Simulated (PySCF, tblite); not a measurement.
# C2H7ClF2NPSeSi2, a complex of two parts: infrared bands, NMR shifts, interaction energy and electronic excitations

What infrared bands, NMR shifts, interaction energy and electronic excitations should one expect for `N#C[SiH2]P[SiH2]CCl` with `F[Se]F`?

Programs: tblite 0.8.0 and PySCF 2.14.0. All values are calculated, for the isolated system unless a continuum is named. Atoms count from 0, parts from 1.

## 1. The system as given

17 atoms, charge 0, multiplicity 1; geometry: rigid parts in contact. Parts: 1 = atoms 0–13, `N#C[SiH2]P[SiH2]CCl`, charge 0; 2 = atoms 14–16, `F[Se]F`, charge 0.

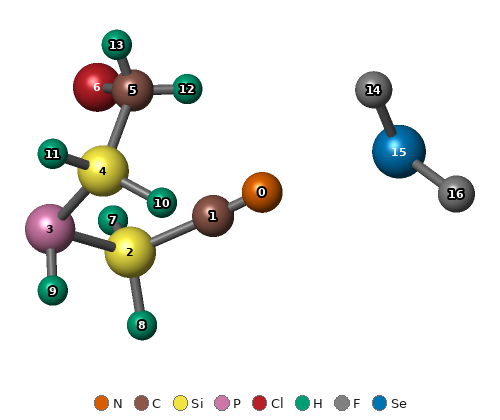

The starting geometry (nitrogen orange, carbon brown, silicon yellow, phosphorus pink, chlorine red, hydrogen teal, fluorine grey, selenium blue), atoms numbered.

## 2. Bringing the parts together with GFN2-xTB

Job settings and geometry (Å):

```
{"job": {"kind": "dock", "xc": "GFN2-xTB", "basis": "xTB"}, "charge": 0, "multiplicity": 1, "parts": [{"atoms": "0-13", "charge": 0, "multiplicity": 1}, {"atoms": "14-16", "charge": 0, "multiplicity": 1}]}
N     -0.793826    -0.682057     2.505685
C     -1.299397    -0.200258     1.596917
Si    -2.017558     0.595447     0.063901
P     -0.386055     1.127102    -1.377309
Si     1.498988     0.491411    -0.365456
C      1.314785    -1.413210    -0.203705
Cl    -0.122295    -1.952384    -1.104372
H     -2.905720    -0.388941    -0.548933
H     -2.715470     1.791402     0.545638
H     -0.284844     2.460205    -1.016568
H      1.770497     1.041582     0.964885
H      2.605896     0.805375    -1.272577
H      1.170538    -1.725263     0.827521
H      2.164461    -1.950409    -0.615626
F      0.360605    -2.809383     4.337346
Se    -1.263544    -2.299134     4.899900
F     -0.646703    -1.369529     6.303617
```

Level: GFN2-xTB search for minima from random contacts, gas phase.

Run with:

```bash
$ OMP_NUM_THREADS=1 python cluster_run.py task.json out
```

One launch serves the whole session: the jobs run in the order shown.

The program printed:

```text
step      E/eV     max force
  0    -922.22530    0.119
  1    -922.22578    0.098
  2    -922.22572    0.333
  3    -922.22632    0.045
  4    -922.22643    0.056
  5    -922.22738    0.130
  6    -922.22803    0.134
  7    -922.22870    0.079
  8    -922.22922    0.063
  9    -922.22998    0.102
 10    -922.23139    0.149
 11    -922.23531    0.251
 12    -922.24432    0.641
 13    -922.23465    1.786
 14    -922.26449    0.681
 15    -922.28536    0.619
 16    -922.35585    0.648
 17    -922.39527    1.147
 18    -922.44366    0.754
 19    -922.46678    0.700
 20    -922.51987    0.968
 21    -922.55249    0.932
 22    -922.60411    0.624
 23    -922.62473    0.517
 24    -922.65003    0.319
 25    -922.65987    0.212
 26    -922.66768    0.240
 27    -922.67211    0.229
 28    -922.67704    0.194
 29    -922.68199    0.129
 30    -922.68688    0.160
 31    -922.69009    0.150
 32    -922.69258    0.119
 33    -922.69497    0.135
 34    -922.69694    0.113
 35    -922.69817    0.105
 36    -922.69900    0.092
 37    -922.69991    0.084
 38    -922.70139    0.143
 39    -922.70367    0.186
 40    -922.70624    0.160
 41    -922.70812    0.103
 42    -922.70920    0.074
 43    -922.70992    0.061
 44    -922.71067    0.075
 45    -922.71142    0.077
 46    -922.71205    0.062
 47    -922.71266    0.065
 48    -922.71346    0.076
 49    -922.71458    0.104
 50    -922.71597    0.122
 51    -922.71750    0.126
 52    -922.71923    0.124
 53    -922.72128    0.097
 54    -922.72359    0.139
 55    -922.72586    0.126
 56    -922.72781    0.099
 57    -922.72947    0.093
 58    -922.73119    0.113
 59    -922.73317    0.143
 60    -922.73521    0.121
 61    -922.73710    0.142
 62    -922.73873    0.136
 63    -922.74023    0.125
 64    -922.74188    0.101
 65    -922.74384    0.126
 66    -922.74603    0.138
 67    -922.74870    0.200
 68    -922.75213    0.223
 69    -922.75592    0.183
 70    -922.75887    0.224
 71    -922.76096    0.267
 72    -922.76235    0.109
 73    -922.76426    0.119
 74    -922.76775    0.126
 75    -922.77353    0.109
 76    -922.77734    0.117
 77    -922.77972    0.105
 78    -922.78133    0.098
 79    -922.78265    0.092
 80    -922.78413    0.094
 81    -922.78598    0.153
 82    -922.78802    0.098
 83    -922.79016    0.086
 84    -922.79173    0.120
 85    -922.79254    0.095
 86    -922.79346    0.070
 87    -922.79491    0.093
 88    -922.79623    0.087
 89    -922.79738    0.097
 90    -922.79826    0.072
 91    -922.79902    0.091
 92    -922.79983    0.063
 93    -922.80090    0.068
 94    -922.80160    0.086
 95    -922.80270    0.096
 96    -922.80398    0.093
 97    -922.80574    0.088
 98    -922.80778    0.098
 99    -922.80994    0.126
100    -922.81210    0.142
101    -922.81393    0.156
102    -922.81170    0.263
103    -922.81677    0.089
104    -922.81777    0.088
105    -922.82025    0.095
106    -922.82106    0.106
107    -922.82275    0.086
108    -922.82375    0.067
109    -922.82449    0.072
110    -922.82499    0.059
111    -922.82537    0.035
112    -922.82569    0.039
113    -922.82605    0.052
114    -922.82641    0.056
115    -922.82671    0.040
116    -922.82697    0.030
117    -922.82723    0.040
118    -922.82747    0.052
119    -922.82772    0.047
120    -922.82795    0.036
121    -922.82818    0.036
122    -922.82844    0.046
123    -922.82873    0.044
124    -922.82902    0.037
125    -922.82934    0.035
126    -922.82973    0.045
127    -922.83020    0.056
128    -922.83069    0.059
129    -922.83119    0.061
130    -922.83167    0.082
131    -922.83252    0.083
132    -922.83409    0.089
133    -922.83521    0.069
134    -922.83632    0.064
135    -922.83702    0.052
136    -922.83748    0.062
137    -922.83797    0.055
138    -922.83850    0.052
139    -922.83916    0.038
140    -922.83940    0.035
141    -922.83962    0.045
142    -922.83979    0.032
143    -922.84004    0.042
144    -922.84032    0.045
145    -922.84056    0.041
146    -922.84075    0.035
147    -922.84090    0.038
148    -922.84106    0.046
149    -922.84125    0.048
150    -922.84153    0.053
151    -922.84167    0.041
152    -922.84180    0.023
153    -922.84187    0.021
154    -922.84192    0.024
155    -922.84199    0.026
156    -922.84207    0.027
157    -922.84216    0.026
158    -922.84225    0.023
159    -922.84233    0.020
160    -922.84240    0.026
161    -922.84246    0.023
162    -922.84251    0.018
163    -922.84257    0.020
164    -922.84265    0.020
165    -922.84273    0.025
166    -922.84281    0.025
167    -922.84290    0.028
168    -922.84300    0.031
169    -922.84309    0.021
170    -922.84315    0.018
171    -922.84319    0.014

distinct minima (kcal/mol above the one taken): 0.00 1.12 1.61 6.13
by PBE0-D3(BJ)/def2-SVP single points: 0.00 1.69 2.44 4.60
binding energy -17.828 kcal/mol
```

It took 5 min on 1 thread of Intel Xeon at 2.50GHz, shared host.

Step by step:

```csv
step,energy from step 0 (eV),largest force (eV/Å)
0,0.0000,0.1189
7,-0.0034,0.0791
14,-0.0392,0.6814
21,-0.3272,0.9316
28,-0.4517,0.1942
35,-0.4729,0.1047
42,-0.4839,0.0736
49,-0.4893,0.1042
56,-0.5025,0.0992
63,-0.5149,0.1247
70,-0.5336,0.2235
77,-0.5544,0.1052
84,-0.5664,0.1205
91,-0.5737,0.0913
98,-0.5825,0.0985
105,-0.5950,0.0953
112,-0.6004,0.0385
119,-0.6024,0.0470
126,-0.6044,0.0451
133,-0.6099,0.0686
140,-0.6141,0.0352
147,-0.6156,0.0383
154,-0.6166,0.0238
161,-0.6172,0.0229
168,-0.6177,0.0311
171,-0.6179,0.0142
```

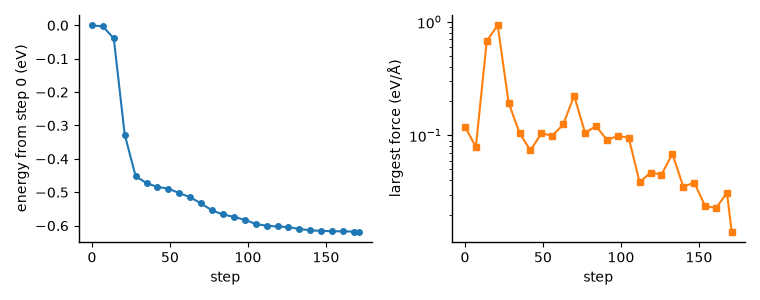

Energy and force, step by step.

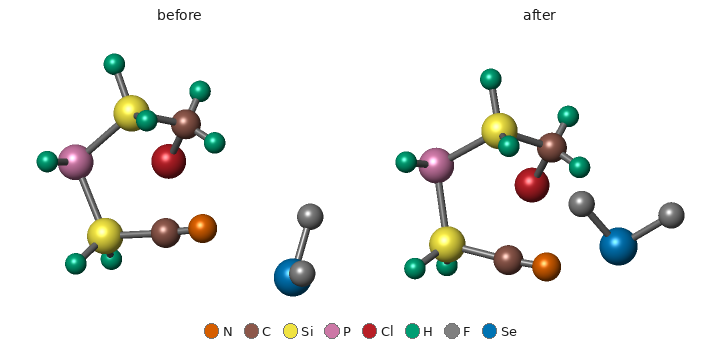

The geometry before (left) and after (right).

Close pairs (by a distance rule), those that changed most:

```csv
bond,before (Å),after (Å),change (Å)
Se15–F16,1.793,1.844,+0.051
F14–Se15,1.793,1.820,+0.027
P3–Si4,2.232,2.247,+0.015
Si2–P3,2.241,2.230,-0.011
C1–Si2,1.871,1.880,+0.009
Si4–H10,1.465,1.459,-0.006
N0–C1,1.146,1.149,+0.002
Si4–C5,1.920,1.922,+0.002
```

Contacts between the parts in the structure taken on (a selection, picked against the atoms' radii; other short pairs can be missing):

```
     atoms  distance (Å)  kind (by distance and angle)  angle (°)
 Se15···N0          2.20                chalcogen bond        166
H12···Se15          2.86            weak hydrogen bond        156
```

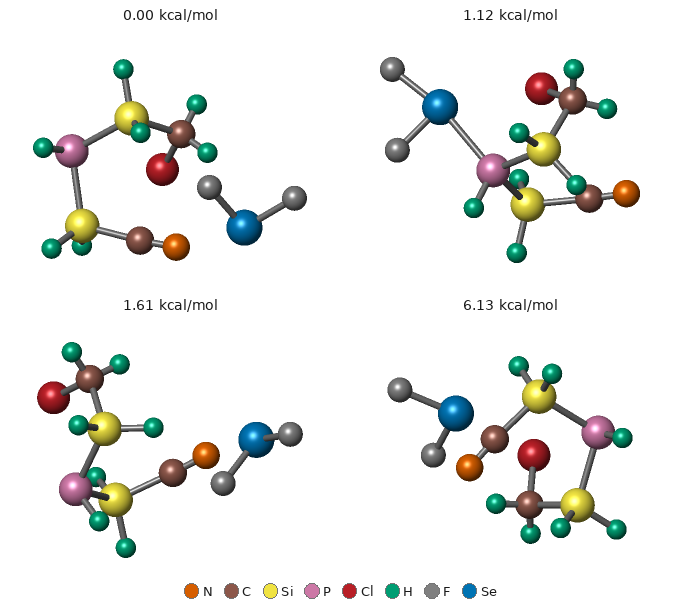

The minima found from 4 starts, with xTB energies counted from the lowest.

## 3. Infrared spectrum: GFN2-xTB

Job settings and geometry (Å):

```
{"job": {"kind": "ir", "xc": "GFN2-xTB", "basis": "xTB"}, "charge": 0, "multiplicity": 1, "parts": [{"atoms": "0-13", "charge": 0, "multiplicity": 1}, {"atoms": "14-16", "charge": 0, "multiplicity": 1}]}
N     -1.717751    -0.809957     2.432172
C     -1.912141    -0.222164     1.464775
Si    -2.114512     0.692218    -0.165133
P     -0.169752     0.943401    -1.226545
Si     1.440504     0.259013     0.182521
C      1.092673    -1.622614     0.362337
Cl    -0.362915    -2.082901    -0.553357
H     -3.001740    -0.174235    -0.936950
H     -2.736647     1.957880     0.231453
H     -0.018632     2.293916    -0.952668
H      1.459704     0.910287     1.488029
H      2.706709     0.459694    -0.528563
H      0.914987    -1.900914     1.398688
H      1.907373    -2.231862    -0.020564
F      0.581152    -0.476290     3.534448
Se    -0.491495    -1.902788     3.892063
F      0.872841    -2.570732     4.938156
```

Method: GFN2-xTB harmonic vibrations, gas phase.

The program printed:

```text
mode    cm-1     km/mol
  1      13.2      0.95
  2      30.2      1.35
  3      49.6      2.50
  4      53.3      1.37
  5      60.4      3.32
  6      80.1      3.32
  7      90.8      6.40
  8     108.2      2.04
  9     120.4      3.35
 10     146.4     12.73
 11     170.0     24.30
 12     176.8     12.66
 13     240.9      9.91
 14     257.2      3.80
 15     267.1     13.25
 16     316.3      0.27
 17     413.9     18.02
 18     434.8     24.47
 19     452.3     79.56
 20     454.7    197.39
 21     487.8     89.80
 22     496.5    111.24
 23     537.0      5.04
 24     568.8     13.57
 25     606.0     10.33
 26     612.4     55.71
 27     638.1      2.93
 28     656.4    244.40
 29     696.1    224.72
 30     731.7     86.28
 31     734.8    209.14
 32     748.2    140.26
 33     763.0     14.04
 34     780.6    146.26
 35    1090.8      2.99
 36    1189.8      0.33
 37    1421.8      5.16
 38    2236.5    215.48
 39    2240.5    182.68
 40    2276.2     62.63
 41    2289.0     37.94
 42    2299.5    133.36
 43    2306.6    276.26
 44    2991.9      0.58
 45    3005.7      1.26
```

Wall time 8.4 s (1 thread of Intel Xeon at 2.50GHz, shared host).

The strongest bands and the atoms that carry them:

| cm⁻¹ | km/mol | atoms |
| --- | --- | --- |
| 455 | 197.4 | F16 48 %, F14 29 %, Se15 14 % |
| 656 | 244.4 | H7 40 %, H8 26 %, Si2 13 % |
| 696 | 224.7 | H11 24 %, Si4 17 %, H10 16 %, C5 16 % |
| 735 | 209.1 | H8 39 %, H7 36 % |
| 2236 | 215.5 | H8 96 % |
| 2307 | 276.3 | H9 86 % |

Strongest bands of the parts alone (cm⁻¹, km/mol): part 1: 701 (241), 2242 (260), 2313 (262); part 2: 204 (10), 486 (144), 525 (81). Tight-binding stretches of bonds to Ge, As and heavier atoms can be hundreds of cm⁻¹ off.

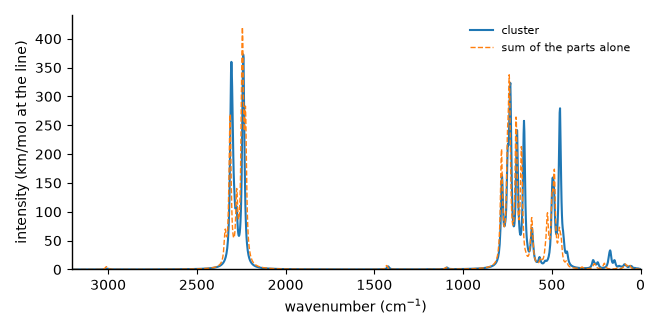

Infrared spectrum, unscaled, lines 14 cm⁻¹ wide, with the parts alone dashed.

On forming the cluster at 298.15 K and 1 atm (harmonic, kcal/mol): zero-point energy +0.71, all enthalpy terms beyond the electronic energy +1.13, −TΔS +11.60.

(Continued in part 2 of 4.)
